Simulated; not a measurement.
**Molecular dynamics, with input and output: BH₄OF (part 1 of 3)**

The run: molecular dynamics of BH₄OF. Method and program: RKS B3LYP/cc-pVDZ.

It belongs to a series of runs on one base structure; here: dynamics from the highest image of the converged band. Figures and captions count atoms from 1; the log counts them from 0 in places.

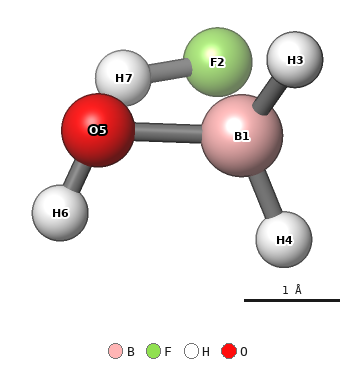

**Figure 1.** The structure as given in the input (ball-and-stick view, seen at a tilt; atoms are numbered from 1 in the order of the input). Bond lengths as drawn: B–H 1.20 Å, B–O 1.52 Å, F–H 1.12 Å and H–O 0.97 Å.

The input
```yaml
crystal:
  periodic: [false, false, false]
  atoms:
    - { symbol: B, position_ang: [0.066968, -0.267707, -0.087034] }
    - { symbol: F, position_ang: [-0.052074, 0.107667, 1.557] }
    - { symbol: H, position_ang: [1.131702, 0.153982, -0.445192] }
    - { symbol: H, position_ang: [-0.973498, 0.046141, -0.605699] }
    - { symbol: O, position_ang: [0.137059, -1.710986, 0.375722] }
    - { symbol: H, position_ang: [-0.696192, -2.176112, 0.207449] }
    - { symbol: H, position_ang: [0.027837, -1.006586, 1.442351] }
basis:
  gaussian: { orbitals: cc-pVDZ }
hamiltonian:
  xc: b3lyp
md:
  timestep: 0.5
  n_steps: 200
  ensemble: nve
  temperature: 100.0
  initial_velocities: maxwell_boltzmann
  seed: 6819
```

Run on 1 thread of AMD EPYC (Zen 5), 32 GiB of memory available, shared host.

Run as:
```bash
dft run input.yaml --threads 1 --pin off --max-ram 2048MiB --backend cpu --events-out ev --progress --plain --runs-dir out
```

The program's output
```
Engine: dft, x86_64-unknown-linux-gnu
Functional definition: B3LYP
  parameter a0 = 0.2
  parameter ax = 0.72
  parameter ac = 0.81
  exchange = (1 - a0 - ax)*slater_x + ax*b88_x + a0*exact_x
  correlation = (1 - ac)*vwn_rpa_c + ac*lyp_c
642 factors; integrals over basis functions are off by at most 4.0e-4 eV
mean field evaluation 1: about -5502.9316 eV, gradient 4.3e1 eV
mean field evaluation 2: about -5499.9735 eV, gradient 6.0e1 eV
mean field evaluation 4: about -5506.0739 eV, gradient 2.7e0 eV
mean field evaluation 8: about -5506.0772 eV, gradient 1.2e-2 eV
mean field -5506.07724718 eV, -202.3446066808 hartree, gradient 4.9e-5 eV, S^2 0.000000; 0 other end points of the search recorded, 0 dependent functions left out
the calculation of the forces begins
reference -5506.07743362 eV, -202.3446135322 hartree; 13, 13 occupied and 49, 49 virtual orbitals, 642 factors
md step     0: t =     0.00 fs  T =   100.0 K  F+E_penalty+E_count = -5506.07724718 eV  E_kin = 0.064630 eV  conserved = -5506.01261718 eV  (22 SCF iters)
these checks for a lower state are left out or cut short: starts, cluster_reference, orbital_swaps, neighbouring_geometries, increment
642 factors; integrals over basis functions are off by at most 4.0e-4 eV
mean field evaluation 16: about -5506.0767 eV, gradient 5.3e-2 eV
mean field -5506.07669968 eV, -202.3445865605 hartree, gradient 4.5e-5 eV, S^2 0.000000; 0 other end points of the search recorded, 0 dependent functions left out
the calculation of the forces begins
reference -5506.07688598 eV, -202.3445934067 hartree; 13, 13 occupied and 49, 49 virtual orbitals, 642 factors
md step     1: t =     0.50 fs  T =    99.2 K  F+E_penalty+E_count = -5506.07669968 eV  E_kin = 0.064085 eV  conserved = -5506.01261473 eV  (25 SCF iters)
[... from here on the SCF iterations and repeated set-up lines of each step are left out, up to the last step ...]
md step     2: t =     1.00 fs  T =    96.7 K  F+E_penalty+E_count = -5506.07511790 eV  E_kin = 0.062510 eV  conserved = -5506.01260741 eV  (25 SCF iters)
md step     3: t =     1.50 fs  T =    92.9 K  F+E_penalty+E_count = -5506.07261479 eV  E_kin = 0.060018 eV  conserved = -5506.01259685 eV  (25 SCF iters)
md step     4: t =     2.00 fs  T =    87.8 K  F+E_penalty+E_count = -5506.06935859 eV  E_kin = 0.056774 eV  conserved = -5506.01258426 eV  (24 SCF iters)
md step     5: t =     2.50 fs  T =    82.0 K  F+E_penalty+E_count = -5506.06555027 eV  E_kin = 0.052979 eV  conserved = -5506.01257120 eV  (24 SCF iters)
md step     6: t =     3.00 fs  T =    75.6 K  F+E_penalty+E_count = -5506.06139875 eV  E_kin = 0.048840 eV  conserved = -5506.01255897 eV  (24 SCF iters)
md step     7: t =     3.50 fs  T =    68.9 K  F+E_penalty+E_count = -5506.05710105 eV  E_kin = 0.044553 eV  conserved = -5506.01254831 eV  (25 SCF iters)
md step     8: t =     4.00 fs  T =    62.3 K  F+E_penalty+E_count = -5506.05283080 eV  E_kin = 0.040292 eV  conserved = -5506.01253910 eV  (25 SCF iters)
md step     9: t =     4.50 fs  T =    56.0 K  F+E_penalty+E_count = -5506.04873760 eV  E_kin = 0.036207 eV  conserved = -5506.01253093 eV  (25 SCF iters)
md step    10: t =     5.00 fs  T =    50.2 K  F+E_penalty+E_count = -5506.04495425 eV  E_kin = 0.032431 eV  conserved = -5506.01252334 eV  (24 SCF iters)
md step    11: t =     5.50 fs  T =    45.0 K  F+E_penalty+E_count = -5506.04160764 eV  E_kin = 0.029093 eV  conserved = -5506.01251493 eV  (25 SCF iters)
md step    12: t =     6.00 fs  T =    40.7 K  F+E_penalty+E_count = -5506.03883260 eV  E_kin = 0.026327 eV  conserved = -5506.01250548 eV  (25 SCF iters)
md step    13: t =     6.50 fs  T =    37.6 K  F+E_penalty+E_count = -5506.03677888 eV  E_kin = 0.024284 eV  conserved = -5506.01249488 eV  (25 SCF iters)
md step    14: t =     7.00 fs  T =    35.8 K  F+E_penalty+E_count = -5506.03561344 eV  E_kin = 0.023130 eV  conserved = -5506.01248345 eV  (24 SCF iters)
md step    15: t =     7.50 fs  T =    35.7 K  F+E_penalty+E_count = -5506.03551595 eV  E_kin = 0.023044 eV  conserved = -5506.01247183 eV  (25 SCF iters)
md step    16: t =     8.00 fs  T =    37.5 K  F+E_penalty+E_count = -5506.03666917 eV  E_kin = 0.024208 eV  conserved = -5506.01246081 eV  (25 SCF iters)
md step    17: t =     8.50 fs  T =    41.5 K  F+E_penalty+E_count = -5506.03924644 eV  E_kin = 0.026795 eV  conserved = -5506.01245126 eV  (23 SCF iters)
md step    18: t =     9.00 fs  T =    47.9 K  F+E_penalty+E_count = -5506.04339904 eV  E_kin = 0.030955 eV  conserved = -5506.01244388 eV  (25 SCF iters)
md step    19: t =     9.50 fs  T =    56.9 K  F+E_penalty+E_count = -5506.04924571 eV  E_kin = 0.036807 eV  conserved = -5506.01243917 eV  (25 SCF iters)
md step    20: t =    10.00 fs  T =    68.7 K  F+E_penalty+E_count = -5506.05686567 eV  E_kin = 0.044428 eV  conserved = -5506.01243742 eV  (25 SCF iters)
md step    21: t =    10.50 fs  T =    83.3 K  F+E_penalty+E_count = -5506.06629539 eV  E_kin = 0.053857 eV  conserved = -5506.01243881 eV  (25 SCF iters)
md step    22: t =    11.00 fs  T =   100.7 K  F+E_penalty+E_count = -5506.07752794 eV  E_kin = 0.065084 eV  conserved = -5506.01244353 eV  (25 SCF iters)
md step    23: t =    11.50 fs  T =   120.8 K  F+E_penalty+E_count = -5506.09051279 eV  E_kin = 0.078061 eV  conserved = -5506.01245194 eV  (25 SCF iters)
md step    24: t =    12.00 fs  T =   143.4 K  F+E_penalty+E_count = -5506.10515344 eV  E_kin = 0.092689 eV  conserved = -5506.01246486 eV  (25 SCF iters)
md step    25: t =    12.50 fs  T =   168.4 K  F+E_penalty+E_count = -5506.12130030 eV  E_kin = 0.108817 eV  conserved = -5506.01248329 eV  (24 SCF iters)
md step    26: t =    13.00 fs  T =   195.3 K  F+E_penalty+E_count = -5506.13874071 eV  E_kin = 0.126233 eV  conserved = -5506.01250809 eV  (23 SCF iters)
md step    27: t =    13.50 fs  T =   223.8 K  F+E_penalty+E_count = -5506.15719144 eV  E_kin = 0.144652 eV  conserved = -5506.01253896 eV  (23 SCF iters)
md step    28: t =    14.00 fs  T =   253.3 K  F+E_penalty+E_count = -5506.17630807 eV  E_kin = 0.163735 eV  conserved = -5506.01257314 eV  (24 SCF iters)
md step    29: t =    14.50 fs  T =   283.3 K  F+E_penalty+E_count = -5506.19573023 eV  E_kin = 0.183126 eV  conserved = -5506.01260416 eV  (23 SCF iters)
md step    30: t =    15.00 fs  T =   313.4 K  F+E_penalty+E_count = -5506.21517904 eV  E_kin = 0.202557 eV  conserved = -5506.01262161 eV  (24 SCF iters)
md step    31: t =    15.50 fs  T =   343.5 K  F+E_penalty+E_count = -5506.23460298 eV  E_kin = 0.221988 eV  conserved = -5506.01261491 eV  (24 SCF iters)
md step    32: t =    16.00 fs  T =   374.0 K  F+E_penalty+E_count = -5506.25431913 eV  E_kin = 0.241741 eV  conserved = -5506.01257862 eV  (23 SCF iters)
md step    33: t =    16.50 fs  T =   406.2 K  F+E_penalty+E_count = -5506.27505536 eV  E_kin = 0.262533 eV  conserved = -5506.01252269 eV  (24 SCF iters)
md step    34: t =    17.00 fs  T =   441.4 K  F+E_penalty+E_count = -5506.29777739 eV  E_kin = 0.285305 eV  conserved = -5506.01247286 eV  (24 SCF iters)
md step    35: t =    17.50 fs  T =   480.9 K  F+E_penalty+E_count = -5506.32328752 eV  E_kin = 0.310825 eV  conserved = -5506.01246220 eV  (24 SCF iters)
md step    36: t =    18.00 fs  T =   524.9 K  F+E_penalty+E_count = -5506.35174060 eV  E_kin = 0.339230 eV  conserved = -5506.01251098 eV  (24 SCF iters)
md step    37: t =    18.50 fs  T =   572.1 K  F+E_penalty+E_count = -5506.38236746 eV  E_kin = 0.369757 eV  conserved = -5506.01261007 eV  (23 SCF iters)
md step    38: t =    19.00 fs  T =   620.3 K  F+E_penalty+E_count = -5506.41363833 eV  E_kin = 0.400916 eV  conserved = -5506.01272218 eV  (24 SCF iters)
md step    39: t =    19.50 fs  T =   666.9 K  F+E_penalty+E_count = -5506.44383974 eV  E_kin = 0.431038 eV  conserved = -5506.01280188 eV  (24 SCF iters)
md step    40: t =    20.00 fs  T =   710.1 K  F+E_penalty+E_count = -5506.47176896 eV  E_kin = 0.458949 eV  conserved = -5506.01281956 eV  (24 SCF iters)
md step    41: t =    20.50 fs  T =   749.5 K  F+E_penalty+E_count = -5506.49719016 eV  E_kin = 0.484416 eV  conserved = -5506.01277391 eV  (24 SCF iters)
md step    42: t =    21.00 fs  T =   786.3 K  F+E_penalty+E_count = -5506.52086000 eV  E_kin = 0.508171 eV  conserved = -5506.01268900 eV  (24 SCF iters)
md step    43: t =    21.50 fs  T =   822.5 K  F+E_penalty+E_count = -5506.54416006 eV  E_kin = 0.531558 eV  conserved = -5506.01260183 eV  (24 SCF iters)
md step    44: t =    22.00 fs  T =   860.2 K  F+E_penalty+E_count = -5506.56851709 eV  E_kin = 0.555967 eV  conserved = -5506.01254979 eV  (24 SCF iters)
md step    45: t =    22.50 fs  T =   900.9 K  F+E_penalty+E_count = -5506.59481292 eV  E_kin = 0.582252 eV  conserved = -5506.01256079 eV  (23 SCF iters)
md step    46: t =    23.00 fs  T =   944.3 K  F+E_penalty+E_count = -5506.62294649 eV  E_kin = 0.610300 eV  conserved = -5506.01264625 eV  (23 SCF iters)
md step    47: t =    23.50 fs  T =   988.5 K  F+E_penalty+E_count = -5506.65166231 eV  E_kin = 0.638866 eV  conserved = -5506.01279587 eV  (23 SCF iters)
md step    48: t =    24.00 fs  T =  1030.1 K  F+E_penalty+E_count = -5506.67872626 eV  E_kin = 0.665751 eV  conserved = -5506.01297558 eV  (23 SCF iters)
md step    49: t =    24.50 fs  T =  1065.1 K  F+E_penalty+E_count = -5506.70147749 eV  E_kin = 0.688346 eV  conserved = -5506.01313145 eV  (23 SCF iters)
md step    50: t =    25.00 fs  T =  1090.0 K  F+E_penalty+E_count = -5506.71767435 eV  E_kin = 0.704468 eV  conserved = -5506.01320604 eV  (23 SCF iters)
md step    51: t =    25.50 fs  T =  1103.5 K  F+E_penalty+E_count = -5506.72635905 eV  E_kin = 0.713188 eV  conserved = -5506.01317081 eV  (23 SCF iters)
md step    52: t =    26.00 fs  T =  1106.6 K  F+E_penalty+E_count = -5506.72826454 eV  E_kin = 0.715211 eV  conserved = -5506.01305372 eV  (23 SCF iters)
md step    53: t =    26.50 fs  T =  1102.3 K  F+E_penalty+E_count = -5506.72534956 eV  E_kin = 0.712410 eV  conserved = -5506.01293913 eV  (23 SCF iters)
md step    54: t =    27.00 fs  T =  1093.3 K  F+E_penalty+E_count = -5506.71951781 eV  E_kin = 0.706601 eV  conserved = -5506.01291700 eV  (23 SCF iters)
md step    55: t =    27.50 fs  T =  1080.4 K  F+E_penalty+E_count = -5506.71128677 eV  E_kin = 0.698274 eV  conserved = -5506.01301323 eV  (23 SCF iters)
md step    56: t =    28.00 fs  T =  1061.8 K  F+E_penalty+E_count = -5506.69941253 eV  E_kin = 0.686248 eV  conserved = -5506.01316471 eV  (23 SCF iters)
md step    57: t =    28.50 fs  T =  1034.4 K  F+E_penalty+E_count = -5506.68182536 eV  E_kin = 0.668560 eV  conserved = -5506.01326514 eV  (22 SCF iters)
md step    58: t =    29.00 fs  T =   996.4 K  F+E_penalty+E_count = -5506.65721770 eV  E_kin = 0.643981 eV  conserved = -5506.01323698 eV  (23 SCF iters)
md step    59: t =    29.50 fs  T =   948.7 K  F+E_penalty+E_count = -5506.62622737 eV  E_kin = 0.613157 eV  conserved = -5506.01306999 eV  (23 SCF iters)
md step    60: t =    30.00 fs  T =   895.6 K  F+E_penalty+E_count = -5506.59161668 eV  E_kin = 0.578805 eV  conserved = -5506.01281197 eV  (23 SCF iters)
md step    61: t =    30.50 fs  T =   843.3 K  F+E_penalty+E_count = -5506.55755447 eV  E_kin = 0.545019 eV  conserved = -5506.01253543 eV  (23 SCF iters)
md step    62: t =    31.00 fs  T =   798.7 K  F+E_penalty+E_count = -5506.52848434 eV  E_kin = 0.516175 eV  conserved = -5506.01230902 eV  (23 SCF iters)
md step    63: t =    31.50 fs  T =   767.2 K  F+E_penalty+E_count = -5506.50803389 eV  E_kin = 0.495853 eV  conserved = -5506.01218108 eV  (23 SCF iters)
md step    64: t =    32.00 fs  T =   752.1 K  F+E_penalty+E_count = -5506.49824216 eV  E_kin = 0.486070 eV  conserved = -5506.01217234 eV  (22 SCF iters)
md step    65: t =    32.50 fs  T =   753.5 K  F+E_penalty+E_count = -5506.49923871 eV  E_kin = 0.486966 eV  conserved = -5506.01227237 eV  (23 SCF iters)
md step    66: t =    33.00 fs  T =   769.0 K  F+E_penalty+E_count = -5506.50943483 eV  E_kin = 0.496997 eV  conserved = -5506.01243815 eV  (22 SCF iters)
md step    67: t =    33.50 fs  T =   794.7 K  F+E_penalty+E_count = -5506.52622172 eV  E_kin = 0.513618 eV  conserved = -5506.01260335 eV  (22 SCF iters)
md step    68: t =    34.00 fs  T =   826.7 K  F+E_penalty+E_count = -5506.54701331 eV  E_kin = 0.534310 eV  conserved = -5506.01270307 eV  (22 SCF iters)
md step    69: t =    34.50 fs  T =   862.6 K  F+E_penalty+E_count = -5506.57023197 eV  E_kin = 0.557520 eV  conserved = -5506.01271152 eV  (24 SCF iters)
md step    70: t =    35.00 fs  T =   902.0 K  F+E_penalty+E_count = -5506.59566156 eV  E_kin = 0.582991 eV  conserved = -5506.01267068 eV  (24 SCF iters)
md step    71: t =    35.50 fs  T =   945.5 K  F+E_penalty+E_count = -5506.62377970 eV  E_kin = 0.611107 eV  conserved = -5506.01267287 eV  (25 SCF iters)
md step    72: t =    36.00 fs  T =   992.7 K  F+E_penalty+E_count = -5506.65436902 eV  E_kin = 0.641577 eV  conserved = -5506.01279219 eV  (25 SCF iters)
md step    73: t =    36.50 fs  T =  1040.4 K  F+E_penalty+E_count = -5506.68542649 eV  E_kin = 0.672408 eV  conserved = -5506.01301812 eV  (24 SCF iters)
md step    74: t =    37.00 fs  T =  1083.2 K  F+E_penalty+E_count = -5506.71332760 eV  E_kin = 0.700070 eV  conserved = -5506.01325783 eV  (25 SCF iters)
md step    75: t =    37.50 fs  T =  1115.3 K  F+E_penalty+E_count = -5506.73421280 eV  E_kin = 0.720808 eV  conserved = -5506.01340510 eV  (25 SCF iters)
md step    76: t =    38.00 fs  T =  1132.9 K  F+E_penalty+E_count = -5506.74560149 eV  E_kin = 0.732194 eV  conserved = -5506.01340794 eV  (22 SCF iters)
md step    77: t =    38.50 fs  T =  1135.6 K  F+E_penalty+E_count = -5506.74722222 eV  E_kin = 0.733937 eV  conserved = -5506.01328542 eV  (25 SCF iters)
md step    78: t =    39.00 fs  T =  1125.9 K  F+E_penalty+E_count = -5506.74077529 eV  E_kin = 0.727677 eV  conserved = -5506.01309859 eV  (24 SCF iters)
md step    79: t =    39.50 fs  T =  1108.0 K  F+E_penalty+E_count = -5506.72901238 eV  E_kin = 0.716097 eV  conserved = -5506.01291509 eV  (25 SCF iters)
md step    80: t =    40.00 fs  T =  1086.0 K  F+E_penalty+E_count = -5506.71467816 eV  E_kin = 0.701892 eV  conserved = -5506.01278588 eV  (25 SCF iters)
md step    81: t =    40.50 fs  T =  1062.9 K  F+E_penalty+E_count = -5506.69969218 eV  E_kin = 0.686956 eV  conserved = -5506.01273652 eV  (24 SCF iters)
md step    82: t =    41.00 fs  T =  1039.7 K  F+E_penalty+E_count = -5506.68473428 eV  E_kin = 0.671969 eV  conserved = -5506.01276520 eV  (24 SCF iters)
md step    83: t =    41.50 fs  T =  1015.7 K  F+E_penalty+E_count = -5506.66927968 eV  E_kin = 0.656437 eV  conserved = -5506.01284266 eV  (23 SCF iters)
md step    84: t =    42.00 fs  T =   989.0 K  F+E_penalty+E_count = -5506.65207887 eV  E_kin = 0.639162 eV  conserved = -5506.01291692 eV  (22 SCF iters)
md step    85: t =    42.50 fs  T =   957.9 K  F+E_penalty+E_count = -5506.63199333 eV  E_kin = 0.619067 eV  conserved = -5506.01292583 eV  (24 SCF iters)
md step    86: t =    43.00 fs  T =   922.3 K  F+E_penalty+E_count = -5506.60893743 eV  E_kin = 0.596107 eV  conserved = -5506.01283037 eV  (23 SCF iters)
md step    87: t =    43.50 fs  T =   884.7 K  F+E_penalty+E_count = -5506.58444726 eV  E_kin = 0.571801 eV  conserved = -5506.01264667 eV  (24 SCF iters)
md step    88: t =    44.00 fs  T =   849.3 K  F+E_penalty+E_count = -5506.56138933 eV  E_kin = 0.548935 eV  conserved = -5506.01245447 eV  (25 SCF iters)
md step    89: t =    44.50 fs  T =   820.6 K  F+E_penalty+E_count = -5506.54272174 eV  E_kin = 0.530366 eV  conserved = -5506.01235532 eV  (25 SCF iters)
md step    90: t =    45.00 fs  T =   800.8 K  F+E_penalty+E_count = -5506.52996040 eV  E_kin = 0.517560 eV  conserved = -5506.01240022 eV  (25 SCF iters)
md step    91: t =    45.50 fs  T =   788.9 K  F+E_penalty+E_count = -5506.52241840 eV  E_kin = 0.509869 eV  conserved = -5506.01254940 eV  (24 SCF iters)
md step    92: t =    46.00 fs  T =   781.5 K  F+E_penalty+E_count = -5506.51779411 eV  E_kin = 0.505089 eV  conserved = -5506.01270557 eV  (25 SCF iters)
md step    93: t =    46.50 fs  T =   774.9 K  F+E_penalty+E_count = -5506.51363414 eV  E_kin = 0.500849 eV  conserved = -5506.01278486 eV  (24 SCF iters)
md step    94: t =    47.00 fs  T =   767.2 K  F+E_penalty+E_count = -5506.50862909 eV  E_kin = 0.495867 eV  conserved = -5506.01276221 eV  (25 SCF iters)
md step    95: t =    47.50 fs  T =   758.7 K  F+E_penalty+E_count = -5506.50304377 eV  E_kin = 0.490377 eV  conserved = -5506.01266707 eV  (23 SCF iters)
md step    96: t =    48.00 fs  T =   751.6 K  F+E_penalty+E_count = -5506.49830203 eV  E_kin = 0.485749 eV  conserved = -5506.01255281 eV  (25 SCF iters)
md step    97: t =    48.50 fs  T =   748.4 K  F+E_penalty+E_count = -5506.49616672 eV  E_kin = 0.483697 eV  conserved = -5506.01246932 eV  (25 SCF iters)
md step    98: t =    49.00 fs  T =   751.2 K  F+E_penalty+E_count = -5506.49794472 eV  E_kin = 0.485496 eV  conserved = -5506.01244894 eV  (25 SCF iters)
md step    99: t =    49.50 fs  T =   760.4 K  F+E_penalty+E_count = -5506.50395798 eV  E_kin = 0.491456 eV  conserved = -5506.01250242 eV  (25 SCF iters)
md step   100: t =    50.00 fs  T =   774.8 K  F+E_penalty+E_count = -5506.51336969 eV  E_kin = 0.500753 eV  conserved = -5506.01261693 eV  (28 SCF iters)
md step   101: t =    50.50 fs  T =   791.6 K  F+E_penalty+E_count = -5506.52439755 eV  E_kin = 0.511641 eV  conserved = -5506.01275613 eV  (29 SCF iters)
md step   102: t =    51.00 fs  T =   807.7 K  F+E_penalty+E_count = -5506.53490340 eV  E_kin = 0.522037 eV  conserved = -5506.01286613 eV  (29 SCF iters)
md step   103: t =    51.50 fs  T =   820.6 K  F+E_penalty+E_count = -5506.54324286 eV  E_kin = 0.530348 eV  conserved = -5506.01289454 eV  (29 SCF iters)
md step   104: t =    52.00 fs  T =   829.7 K  F+E_penalty+E_count = -5506.54905930 eV  E_kin = 0.536238 eV  conserved = -5506.01282159 eV  (29 SCF iters)
md step   105: t =    52.50 fs  T =   836.8 K  F+E_penalty+E_count = -5506.55354248 eV  E_kin = 0.540854 eV  conserved = -5506.01268834 eV  (29 SCF iters)
md step   106: t =    53.00 fs  T =   845.1 K  F+E_penalty+E_count = -5506.55877707 eV  E_kin = 0.546193 eV  conserved = -5506.01258438 eV  (28 SCF iters)
md step   107: t =    53.50 fs  T =   856.9 K  F+E_penalty+E_count = -5506.56637529 eV  E_kin = 0.553783 eV  conserved = -5506.01259272 eV  (24 SCF iters)
```

Timing: the B3LYP/cc-pVDZ dynamics run behind this (7 atoms in its input) needed 1.8 min on one thread of AMD EPYC 9R45 (Zen 5). The machine was shared with other jobs. The program was a development build.
